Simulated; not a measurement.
# C4H6S (2,3-dihydrothiophene) at B2PLYP/def2-SVP

Aim: the electronic atomisation energy of C4H6S (2,3-dihydrothiophene) at B2PLYP/def2-SVP, from 4 runs. 

The results are computed with an electronic-structure code.

## Step 1: Starting point

C4H6S: 11 atoms, total charge 0, spin state singlet. As SMILES, `C1=CSCC1`. The shape is that of a PBE0-D4/def2-TZVP optimisation.

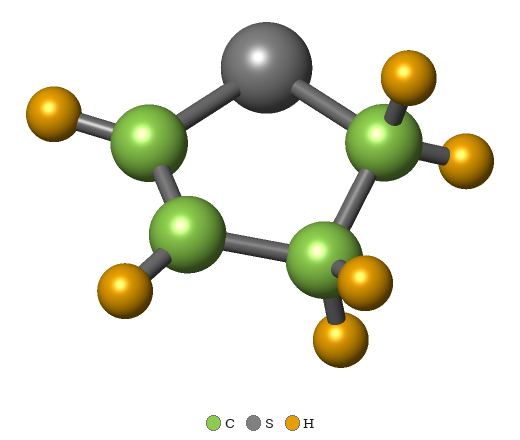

The structure, seen from a chosen angle (carbon green, sulfur grey, hydrogen amber).

## Step 2: The energy at B2PLYP/def2-SVP

File in.yaml:

```yaml
crystal:
  periodic: [false, false, false]
  atoms:
    - {symbol: C, position_ang: [0.280500, 1.058200, -0.374100]}
    - {symbol: C, position_ang: [1.266700, 0.759000, 0.465700]}
    - {symbol: S, position_ang: [1.220700, -0.865500, 1.112000]}
    - {symbol: C, position_ang: [-0.478300, -1.076400, 0.485100]}
    - {symbol: C, position_ang: [-0.649000, -0.083500, -0.663200]}
    - {symbol: H, position_ang: [0.197200, 2.015800, -0.873100]}
    - {symbol: H, position_ang: [2.082600, 1.409500, 0.751800]}
    - {symbol: H, position_ang: [-0.623300, -2.113100, 0.183800]}
    - {symbol: H, position_ang: [-1.164400, -0.846900, 1.303500]}
    - {symbol: H, position_ang: [-0.374400, -0.543900, -1.622300]}
    - {symbol: H, position_ang: [-1.692700, 0.229900, -0.748800]}
basis:
  gaussian:
    orbitals: def2-SVP
hamiltonian:
  xc: {name: B2PLYP}
correlation:
  frozen_orbitals: {C: 1, H: 0, S: 5}
accuracy: high
output:
  orbitals: {seedname: orbitals}
```

The run is started by

```console
$ dft run in.yaml --threads 1 --pin off --max-ram 3480MiB --events-out events.jsonl --progress --plain --runs-dir runs
```

Standard output:

```text
Warning: RAYON_NUM_THREADS=1 ignored (pool sized by the plan → 1); use --threads N
Functional definition: B2PLYP
  name "B2PLYP"
  parameter a = 0.53
  parameter c = 0.27
  exchange = (1 - a)*b88_x + a*exact_x
  correlation = (1 - c)*lyp_c + c*(mp2_os + mp2_ss)
2524 factors; integrals over basis functions are off by at most 3.9e-9 eV
mean field evaluation 1: about -15054.5952 eV, gradient 3.9e1 eV
mean field evaluation 2: about -15055.2648 eV, gradient 3.9e1 eV
mean field evaluation 4: about -15059.1958 eV, gradient 3.8e0 eV
mean field evaluation 8: about -15059.2478 eV, gradient 5.5e-1 eV
mean field evaluation 16: about -15059.2488 eV, gradient 2.9e-4 eV
mean field -15059.24877546 eV, -553.4171849725 hartree, gradient 4.4e-8 eV, S^2 0.000000; 0 other end points of the search recorded, 0 dependent functions left out
9 core orbitals not correlated: weight in the atoms' cores, before any rotation towards them, 1.000 or more for the frozen orbitals, at most 0.000 for the correlated occupied ones
reference -15059.24880144 eV, -553.4171859273 hartree; 14, 14 occupied and 81, 81 virtual orbitals, 2524 factors
second order -22.51668674 eV of doubles, -0.00000000 eV of singles
Total energy: -15065.32830686 eV, -553.6406036307 hartree
```

It took 9 s on 1 thread of Intel Xeon 6975P-C (Granite Rapids), shared host; peak memory 0.41 GiB.

## Step 3: The C atom, same level

File input.yaml:

```yaml
basis:
  gaussian: {orbitals: def2-SVP}
crystal:
  periodic: [false, false, false]
  atoms:
    - {symbol: C, position_ang: [0.000000, 0.000000, 0.000000]}
magnetization: {spin_polarized: true, initial_magnetization: 2}
hamiltonian: {xc: {name: B2PLYP}}
correlation: {frozen_orbitals: {C: 1}}
accuracy: high
```

Run the same way, it converges to -37.77593 Eh (log not shown).

## Step 4: The H atom at the same level

File job.yaml:

```yaml
basis:
  gaussian:
    orbitals: def2-SVP
crystal:
  periodic: [false, false, false]
  atoms:
    - symbol: H
      position_ang: [0.000000, 0.000000, 0.000000]
hamiltonian:
  xc: {name: B2PLYP}
magnetization:
  spin_polarized: true
  initial_magnetization: 1
accuracy: high
correlation:
  frozen_orbitals: {H: 0}
```

The run is started by

```console
$ dft run job.yaml --threads 1 --pin off --max-ram 3480MiB --events-out events.jsonl --progress --plain --runs-dir runs
```

Standard output:

```text
Warning: RAYON_NUM_THREADS=1 ignored (pool sized by the plan → 1); use --threads N
[... 6 set-up lines as earlier in the session ...]
15 factors; integrals over basis functions are off by at most 8.9e-10 eV
mean field evaluation 1: about -13.5392 eV, gradient 8.8e-1 eV
mean field evaluation 2: about -13.5391 eV, gradient 8.8e-1 eV
mean field evaluation 4: about -13.5493 eV, gradient 3.1e-5 eV
mean field evaluation 8: about -13.5492 eV, gradient 2.7e-10 eV
mean field -13.54924563 eV, -0.4979255927 hartree, gradient 5.2e-10 eV, S^2 0.750000; 0 other end points of the search recorded, 0 dependent functions left out
reference -13.54925786 eV, -0.4979260423 hartree; 1, 0 occupied and 4, 5 virtual orbitals, 15 factors
second order 0.00000000 eV of doubles, -0.00000000 eV of singles
Total energy: -13.54925786 eV, -0.4979260423 hartree
```

It took 0.08 s on 1 thread of Intel Xeon 6975P-C (Granite Rapids), shared host.

## Step 5: The S atom, same level

File job.yaml:

```yaml
crystal:
  periodic: [false, false, false]
  atoms:
    - {symbol: S, position_ang: [0.000000, 0.000000, 0.000000]}
basis:
  gaussian:
    orbitals: def2-SVP
total_charge: 0
magnetization:
  spin_polarized: true
  initial_magnetization: 2
accuracy: high
hamiltonian:
  xc: {name: B2PLYP}
correlation:
  frozen_orbitals: {S: 5}
```

The run is started by

```console
$ dft run job.yaml --threads 1 --pin off --max-ram 3480MiB --events-out events.jsonl --progress --plain --runs-dir runs
```

Standard output:

```text
Warning: RAYON_NUM_THREADS=1 ignored (pool sized by the plan → 1); use --threads N
[... 6 set-up lines as earlier in the session ...]
134 factors; integrals over basis functions are off by at most 2.4e-9 eV
mean field evaluation 1: about -10825.0453 eV, gradient 3.0e0 eV
mean field evaluation 2: about -10825.0508 eV, gradient 3.0e0 eV
mean field evaluation 4: about -10825.1202 eV, gradient 8.9e-2 eV
mean field evaluation 8: about -10825.1205 eV, gradient 5.8e-3 eV
mean field evaluation 16: about -10825.1205 eV, gradient 1.2e-7 eV
mean field -10825.12049942 eV, -397.8158408236 hartree, gradient 6.2e-9 eV, S^2 2.003406; 0 other end points of the search recorded, 0 dependent functions left out
5 core orbitals not correlated: weight in the atoms' cores, before any rotation towards them, 1.000 or more for the frozen orbitals, at most 0.000 for the correlated occupied ones
reference -10825.12051189 eV, -397.8158412817 hartree; 4, 2 occupied and 9, 11 virtual orbitals, 134 factors
second order -2.74710786 eV of doubles, -0.00000000 eV of singles
Total energy: -10825.86223101 eV, -397.8430989567 hartree
```

Run time: 0.3 s. Hardware: 1 thread of Intel Xeon 6975P-C (Granite Rapids), shared host.

## Step 6: Outcome

Level: B2PLYP/def2-SVP, 9 core orbitals frozen.

| quantity | value |
| --- | --- |
| molecule: total energy | -553.64060 Eh |
| molecule: HOMO energy (SCF part's orbitals) | -6.61 eV |
| molecule: LUMO energy (SCF part's orbitals) | 1.96 eV |
| molecule: HOMO–LUMO gap (SCF part's orbitals) | 8.57 eV |
| C atom: total energy | -37.77593 Eh |
| C atom: ⟨S²⟩ | 2.004 |
| H atom: total energy | -0.49793 Eh |
| H atom: ⟨S²⟩ | 0.750 |
| S atom: total energy | -397.84310 Eh |
| S atom: ⟨S²⟩ | 2.003 |
| electronic atomisation energy | 46.429 eV |

**Reading.** Taking the molecule apart into free atoms costs 46.43 eV (4480 kJ/mol), before zero-point energy and without spin-orbit coupling.
